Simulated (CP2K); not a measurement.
# PBE/TZV2P-MOLOPT-PBE-GTH (core potential) run of C2H3AlF2 (SMILES C=[CH][Al]([F])[F])

What is the energy change on altering one bond length of C2H3AlF2 at PBE/TZV2P-MOLOPT-PBE-GTH (core potential)? 

Program for the calculation: CP2K 2026.2.

2 further runs of the same task are left out: 1 that didn't finish, 1 set aside as unsound or not needed.

### 1 The structure to begin with

C2H3AlF2 has 8 atoms, charge 0, and is taken as a singlet. SMILES: `C=[CH][Al]([F])[F]`. The coordinates come from a PBE0-D4/def2-TZVP relaxation.

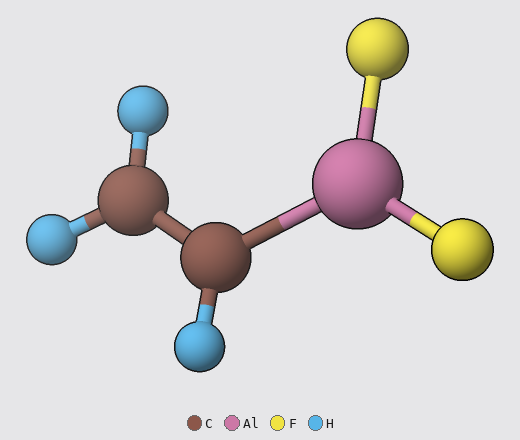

The structure, seen from a chosen angle (carbon brown, aluminium pink, fluorine yellow, hydrogen blue).

### 2 A single-point energy at PBE/TZV2P-MOLOPT-PBE-GTH (core potential)

Input file qs.inp:

```
&FORCE_EVAL
 METHOD QUICKSTEP
 &DFT
  BASIS_SET_FILE_NAME BASIS_MOLOPT_UZH
  POTENTIAL_FILE_NAME POTENTIAL_UZH
  CHARGE 0
  MULTIPLICITY 1
  &QS
   METHOD GPW
   EPS_DEFAULT 1.0E-10
  &END QS
  &MGRID
   CUTOFF 400
   REL_CUTOFF 50
   NGRIDS 4
  &END MGRID
  &POISSON
   PERIODIC NONE
   POISSON_SOLVER MULTIPOLE
  &END POISSON
  &SCF
   SCF_GUESS ATOMIC
   EPS_SCF 1.0E-06
   MAX_SCF 50
   &OT ON
    MINIMIZER DIIS
    PRECONDITIONER FULL_SINGLE_INVERSE
   &END OT
   &OUTER_SCF
    EPS_SCF 1.0E-06
    MAX_SCF 10
   &END OUTER_SCF
  &END SCF
  ! functional
  &XC
   &XC_FUNCTIONAL PBE
   &END XC_FUNCTIONAL
  &END XC
  &PRINT
   &MOMENTS
    PERIODIC F
    REFERENCE COM
    MAX_MOMENT 1
   &END MOMENTS
   &MO_CUBES
    NLUMO 3
    NHOMO -1
    WRITE_CUBE F
   &END MO_CUBES
   &HIRSHFELD OFF
   &END HIRSHFELD
  &END PRINT
 &END DFT
 &SUBSYS
  ! box in angstrom
  &CELL
   ABC [angstrom] 9.1 10.2 12
   PERIODIC NONE
  &END CELL
  &COORD
   C      0.445300     0.001300     1.323800
   C     -0.228200    -0.569400     0.322600
   Al    -0.280600     0.251400    -1.407900
   F     -1.090500    -0.401900    -2.677800
   F      0.509600     1.669800    -1.660300
   H      0.981300     0.938700     1.198400
   H      0.494600    -0.438800     2.317600
   H     -0.739400    -1.508200     0.528100
  &END COORD
  &TOPOLOGY
   &CENTER_COORDINATES
   &END CENTER_COORDINATES
  &END TOPOLOGY
  &KIND C
   BASIS_SET TZV2P-MOLOPT-PBE-GTH-q4
   POTENTIAL GTH-PBE-q4
  &END KIND
  &KIND Al
   BASIS_SET TZV2P-MOLOPT-PBE-GTH-q3
   POTENTIAL GTH-PBE-q3
  &END KIND
  &KIND F
   BASIS_SET TZV2P-MOLOPT-PBE-GTH-q7
   POTENTIAL GTH-PBE-q7
  &END KIND
  &KIND H
   BASIS_SET TZV2P-MOLOPT-PBE-GTH-q1
   POTENTIAL GTH-PBE-q1
  &END KIND
 &END SUBSYS
&END FORCE_EVAL

&GLOBAL
 PROJECT_NAME qs
 RUN_TYPE ENERGY
 PRINT_LEVEL MEDIUM
&END GLOBAL
```

Started as:

```
$ OMP_NUM_THREADS=1 cp2k.psmp qs.inp > qs.out
```

Output:

```text
CP2K| version string:                                       CP2K version 2026.2
[...]
 GLOBAL| Method name                                                        CP2K
[...]
 GLOBAL| Run type                                                         ENERGY
[...]
 DFT| Spin restricted Kohn-Sham (RKS) calculation                            RKS
 DFT| Multiplicity                                                             1
[...]
 DFT| Charge                                                                   0
[...]
 FUNCTIONAL| PBE:
 QS| Method:                                                                 GPW
[...]
 QS| Density cutoff [a.u.]:                                                200.0
[...]
 QS| Relative density cutoff [a.u.]:                                        25.0
[...]
                             - Atoms:                                          8
[...]
                             - Spherical basis functions:                    187
[...]
 Number of electrons:                                                         28
[...]
     1 OT DIIS     0.80E-01    1.7     0.09654582       -61.7178052724 -6.17E+01
[...]
    29 OT DIIS     0.80E-01    1.7     0.00000098       -63.8128488868 -5.80E-10
  *** SCF run converged in    29 steps ***
[...]
  Overlap energy of the core charge distribution:               0.00000190192825
  Self energy of the core charge distribution:               -165.23067524644776
  Core Hamiltonian energy:                                     47.35475022804152
  Hartree energy:                                              68.77642270929817
  Exchange-correlation energy:                                -14.71334847959127
  Total energy:                                               -63.81284888677109
[...]
                     Mulliken Population Analysis
 #  Atom  Element  Kind  Atomic population                           Net charge
       1     C        1          3.984453                              0.015547
       2     C        1          4.060239                             -0.060239
       3     Al       2          1.884431                              1.115569
       4     F        3          7.487993                             -0.487993
       5     F        3          7.493430                             -0.493430
       6     H        4          1.021844                             -0.021844
       7     H        4          1.029618                             -0.029618
       8     H        4          1.037990                             -0.037990
 # Total charge                             28.000000                  0.000000
[...]
  Dipole moment [Debye]
    X=  0.1994906E+00 Y= -0.8626974E+00 Z=  0.2251970E+01  Total=      2.4197963
[...]
 HOMO - LUMO gap [eV] :    5.192892
 ENERGY| Total FORCE_EVAL ( QS ) energy [hartree]            -63.812848886771093
[...]
```

Run time: 53 s. Hardware: 1 thread of Arm Neoverse V1, shared host; peak memory 0.9 GiB.

### 3 The distorted shape, same level

Input file qs.inp:

```
&GLOBAL
   PROJECT qs
   RUN_TYPE ENERGY
   PRINT_LEVEL MEDIUM
&END

&FORCE_EVAL
   METHOD QUICKSTEP
   &DFT
      BASIS_SET_FILE_NAME BASIS_MOLOPT_UZH
      POTENTIAL_FILE_NAME POTENTIAL_UZH
      CHARGE 0
      MULTIPLICITY 1
      &QS
         METHOD GPW
         EPS_DEFAULT 1.0E-10
      &END
      &MGRID
         CUTOFF 400
         REL_CUTOFF 50
         NGRIDS 4
      &END
      &POISSON
         PERIODIC NONE
         POISSON_SOLVER MULTIPOLE
      &END
      ! self-consistent field
      &SCF
         SCF_GUESS ATOMIC
         EPS_SCF 1.0E-06
         MAX_SCF 50
         &OT ON
            MINIMIZER DIIS
            PRECONDITIONER FULL_SINGLE_INVERSE
         &END
         &OUTER_SCF
            EPS_SCF 1.0E-06
            MAX_SCF 10
         &END
      &END
      ! exchange and correlation
      &XC
         &XC_FUNCTIONAL PBE
         &END
      &END
      &PRINT
         &MOMENTS
            PERIODIC F
            REFERENCE COM
            MAX_MOMENT 1
         &END
         &MO_CUBES
            NLUMO 1
            NHOMO -1
            WRITE_CUBE F
         &END
         &HIRSHFELD OFF
         &END
      &END
   &END
   ! structure
   &SUBSYS
      ! box in angstrom
      &CELL
         ABC [angstrom] 9.3 10.2 12
         PERIODIC NONE
      &END
      &COORD
         C      0.177309    -0.467385     1.386498
         C     -0.496191    -1.038085     0.385298
         Al    -0.548591    -0.217285    -1.345202
         F     -1.358491    -0.870585    -2.615102
         F      0.241609     1.201115    -1.597602
         H      0.981300     0.938700     1.198400
         H      0.226609    -0.907485     2.380298
         H     -1.007391    -1.976885     0.590798
      &END
      &TOPOLOGY
         &CENTER_COORDINATES
         &END
      &END
      &KIND C
         BASIS_SET TZV2P-MOLOPT-PBE-GTH-q4
         POTENTIAL GTH-PBE-q4
      &END
      &KIND Al
         BASIS_SET TZV2P-MOLOPT-PBE-GTH-q3
         POTENTIAL GTH-PBE-q3
      &END
      &KIND F
         BASIS_SET TZV2P-MOLOPT-PBE-GTH-q7
         POTENTIAL GTH-PBE-q7
      &END
      &KIND H
         BASIS_SET TZV2P-MOLOPT-PBE-GTH-q1
         POTENTIAL GTH-PBE-q1
      &END
   &END
&END
```

Started as:

```
$ OMP_NUM_THREADS=1 cp2k.psmp -i qs.inp > qs.out 2>&1
```

Output (excerpt; [...] marks lines left out):

```text
CP2K| version string:                                       CP2K version 2026.2
[...]
 GLOBAL| Method name                                                        CP2K
[...]
 GLOBAL| Run type                                                         ENERGY
[...]
 DFT| Spin restricted Kohn-Sham (RKS) calculation                            RKS
 DFT| Multiplicity                                                             1
[...]
 DFT| Charge                                                                   0
[...]
 FUNCTIONAL| PBE:
 QS| Method:                                                                 GPW
[...]
 QS| Density cutoff [a.u.]:                                                200.0
[...]
 QS| Relative density cutoff [a.u.]:                                        25.0
[...]
                             - Atoms:                                          8
[...]
                             - Spherical basis functions:                    187
[...]
 Number of electrons:                                                         28
[...]
     1 OT DIIS     0.80E-01    1.7     0.09345968       -61.6109587320 -6.16E+01
[...]
    35 OT DIIS     0.80E-01    1.8     0.00000083       -63.7412542323 -5.04E-10
  *** SCF run converged in    35 steps ***
[...]
  Overlap energy of the core charge distribution:               0.00000155407835
  Self energy of the core charge distribution:               -165.23067524644776
  Core Hamiltonian energy:                                     47.03069083571184
  Hartree energy:                                              69.04146043570182
  Exchange-correlation energy:                                -14.58273181131692
  Total energy:                                               -63.74125423227266
[...]
                     Mulliken Population Analysis
 #  Atom  Element  Kind  Atomic population                           Net charge
       1     C        1          4.045737                             -0.045737
       2     C        1          4.132085                             -0.132085
       3     Al       2          1.866162                              1.133838
       4     F        3          7.485466                             -0.485466
[...]
  Dipole moment [Debye]
    X= -0.7198537E-01 Y= -0.1216574E+01 Z=  0.2102276E+01  Total=      2.4299797
[...]
 HOMO - LUMO gap [eV] :    5.094969
 ENERGY| Total FORCE_EVAL ( QS ) energy [hartree]            -63.741254232272659
[...]
```

Run time: 63 s. Hardware: 1 thread of Arm Neoverse V1, shared host; peak memory 0.91 GiB.

### 4 Summary of results

Level: PBE/TZV2P-MOLOPT-PBE-GTH (core potential).

| quantity | value |
| --- | --- |
| first shape: total energy | -63.81285 Eh |
| first shape: dipole moment | 2.42 D |
| first shape: HOMO energy | -7.43 eV |
| first shape: LUMO energy | -2.24 eV |
| first shape: HOMO–LUMO gap | 5.19 eV |
| distorted shape: total energy | -63.74125 Eh |
| distorted shape: dipole moment | 2.43 D |
| distorted shape: HOMO energy | -7.38 eV |
| distorted shape: LUMO energy | -2.28 eV |
| distorted shape: HOMO–LUMO gap | 5.09 eV |
| energy change with the C1–H6 bond stretched from 1.087 to 1.631 Å | 1.948 eV |

What this shows: With the C1–H6 bond stretched from 1.087 to 1.631 Å the energy rises by 1.95 eV (45 kcal/mol). The first shape isn't relaxed at this level, so the change isn't measured from a minimum.
